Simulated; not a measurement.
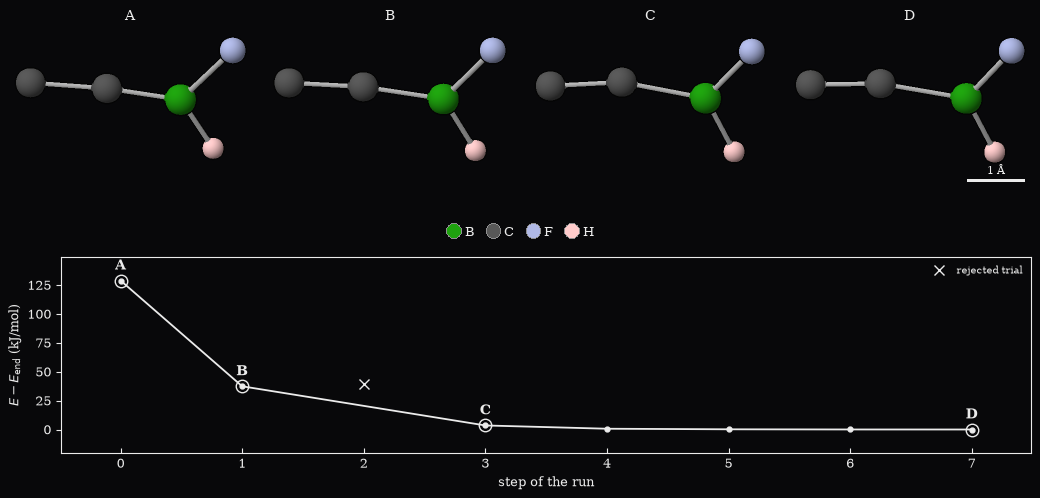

Frames of a relaxation of C2HBF (multiplicity 2), marked on the history of the run. Style: ball-and-stick. Shown at a tilt.



All numbers below come from UKS PBE-D4/def2-SVP. Set-up: force threshold 0.03 eV/Å; at most 250 steps.

Describe the path.

Over 6 accepted moves (7 points after the start) the energy falls by 128.8 kJ/mol. The largest force component goes from 9.4 to 0.016 eV/Å. The line search rejected the trial step at point 2 of the run, counted from 0. The atom that moves furthest after the best rigid fit is a C atom (0.15 Å). Largest moves by element: C 0.15 Å, B 0.11 Å, H 0.08 Å, F 0.02 Å. Among the contacts that change: B–C 1.312 → 1.533 Å, B–F 1.440 → 1.330 Å, C–C 1.352 → 1.244 Å, B–H 1.150 → 1.215 Å. Among the angles between lasting bonds that change: F–B–H 110.3° → 118.9°, B–C–C 174.7° → 167.0°, C–B–F 123.3° → 118.9°. From step 0 to 1: a C atom moves most (0.07 Å), energy −91.5 kJ/mol. From step 1 to 3: a C atom moves most (0.10 Å), energy −33.9 kJ/mol. From step 3 to 7: a C atom moves most (0.04 Å), energy −3.51 kJ/mol.

| step | E − E(0), kJ/mol | largest force component, eV/Å | note |
| --- | --- | --- | --- |
| 0 | 0.00 | 9.4189 |  |
| 1 | -91.47 | 3.9921 |  |
| 2 | -89.47 | 7.3201 | rejected |
| 3 | -125.34 | 1.7863 |  |
| 4 | -128.18 | 0.3797 |  |
| 5 | -128.67 | 0.1980 |  |
| 6 | -128.82 | 0.0417 |  |
| 7 | -128.85 | 0.0165 |  |

The run behind this (5 atoms in its input) took 17 s (wall time) on 2 threads of Intel Xeon Platinum 8259CL. Launch command: `dft run in.yaml --threads 2 --pin off --events-out ev --progress --plain --max-ram 4352MiB`. The host was shared with other jobs. The program was a development build.
